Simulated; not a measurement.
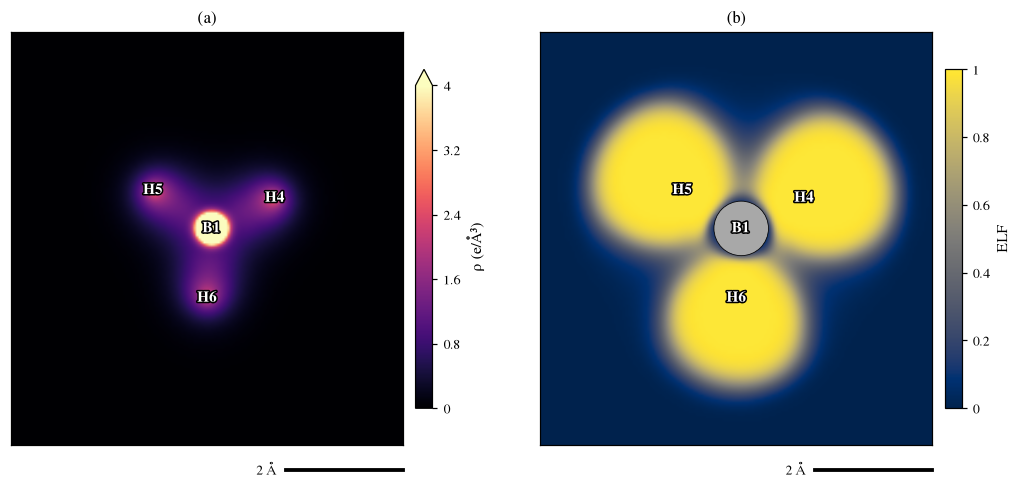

BH3···H2O. (a) electron density; (b) ELF on the plane of atoms H4, B1 and H5. Grey discs cover the atomic cores in the ELF map.

Not at a stationary point (largest force 0.9 eV/Å).

Computed with RKS B3LYP/def2-SVPD.

Input

```
crystal:
  periodic: [false, false, false]
  atoms:
    - { symbol: B, position_ang: [0.0, 0.0, 0.0] }
    - { symbol: O, position_ang: [0.0, 0.0, 1.76] }
    - { symbol: H, position_ang: [-0.9095, -0.2814, 2.0971] }
    - { symbol: H, position_ang: [1.0305, 0.0, -0.595] }
    - { symbol: H, position_ang: [-1.0305, 0.0, -0.595] }
    - { symbol: H, position_ang: [0.0668, 1.4124, 0.4698] }
    - { symbol: H, position_ang: [0.0544, 1.1498, 1.3187] }
basis:
  gaussian: { orbitals: def2-SVPD }
hamiltonian:
  xc: b3lyp
relax:
  f_tol: 0.15
  max_steps: 25
  restrain:
    - { distance: [0, 5], at: 1.19, k: 30.0 }
    - { distance: [6, 1], at: 1.01, k: 30.0 }
    - { distance: [0, 1], at: 2.61, k: 30.0 }
    - { distance: [6, 5], at: 1.86, k: 30.0 }
output:
  orbitals: {}
```

Run with:

```sh
dft run input.yaml --threads 2 --pin off --max-ram 3072MiB --backend cpu --events-out ev --progress --plain --runs-dir out
```

The fields are those of the run's last geometry, not of the input's.

Q: Read the bonding off the picture.

A:
- Atoms in the plane: B and H.
- B–H (1.20 Å): ρ at the midpoint is about 1.2 e/Å³; the ELF climbs to about 1 towards the hydrogen, as it does in any bond to H (a covalent bond by its length).

Run time: the B3LYP/def2-SVPD relaxation behind this (7 atoms in its input) needed 7.3 s (wall time) on 2 threads of AMD EPYC 7B13 (Zen 3), with a peak memory of 0.15 GiB. The host was shared, so the time is rough. The program was a development build.
